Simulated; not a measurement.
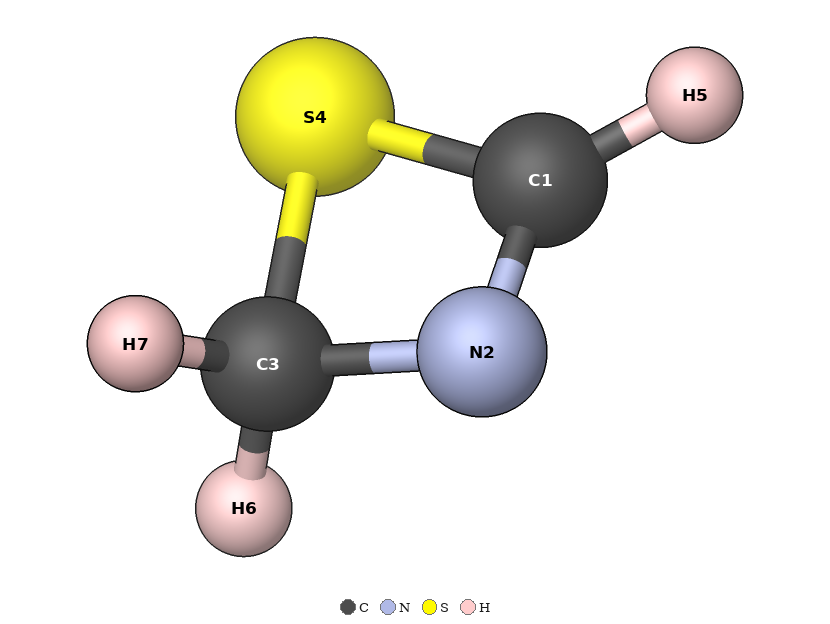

Atoms carry their numbers in the input. Computed geometry: PBE0-D4/def2-TZVP optimisation. No frequency run is at hand to confirm it as a minimum.

List the bonds and their lengths.

```json
{"bond": "C1–N2", "length (Å)": "1.278"}
{"bond": "C1–S4", "length (Å)": "1.750"}
{"bond": "C1–H5", "length (Å)": "1.087"}
{"bond": "N2–C3", "length (Å)": "1.452"}
{"bond": "C3–S4", "length (Å)": "1.852"}
{"bond": "C3–H6", "length (Å)": "1.090"}
{"bond": "C3–H7", "length (Å)": "1.090"}
```

Cost: the PBE0-D4/def2-TZVP run behind this (7 atoms in its input) took 20 s on 2 threads of Arm Neoverse V1. The host was shared, and the program was a development build.
